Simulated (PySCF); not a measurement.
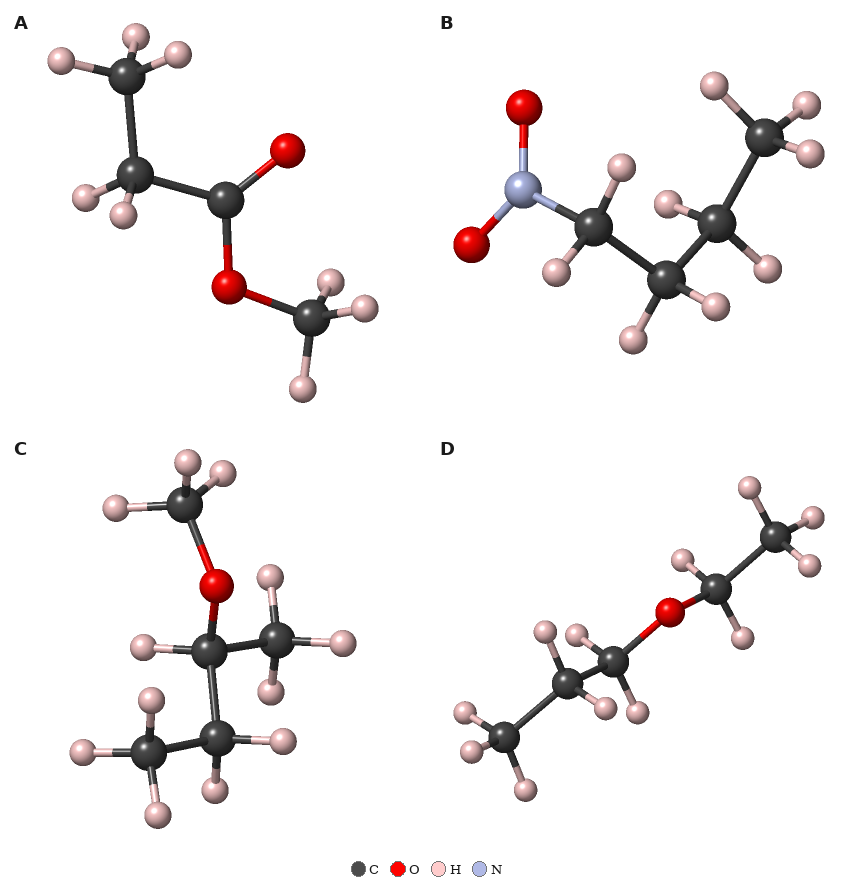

The picture comes from a calculation with PySCF.

```xyz
18
charge 0, multiplicity 1
C    -2.9455   -0.4467   -0.4294
C    -1.7332    0.3554    0.0114
C    -0.4292   -0.3824   -0.2013
O     0.6299    0.4196    0.2277
C     1.8862   -0.1738    0.0811
C     2.9430    0.7768    0.5897
H    -2.8936   -0.7017   -1.5003
H    -3.8772    0.1156   -0.2699
H    -3.0307   -1.3922    0.1306
H    -1.8090    0.6185    1.0795
H    -1.6805    1.3111   -0.5360
H    -0.3102   -0.6450   -1.2754
H    -0.4399   -1.3457    0.3540
H     1.9283   -1.1339    0.6386
H     2.0732   -0.4259   -0.9849
H     2.9173    1.7194    0.0232
H     3.9456    0.3356    0.4891
H     2.7692    1.0124    1.6501
```

Question: Which panel shows the molecule in this file?

Answer: D. The file holds C5H12O, `CCCOCC`.

Time and hardware: 4 timed runs behind this (inputs of 14 to 18 atoms) needed 32 to 81 s of wall time each, on one thread of Arm Neoverse V1 or Arm Neoverse V2. The hosts were shared with other jobs, which can slow a run.
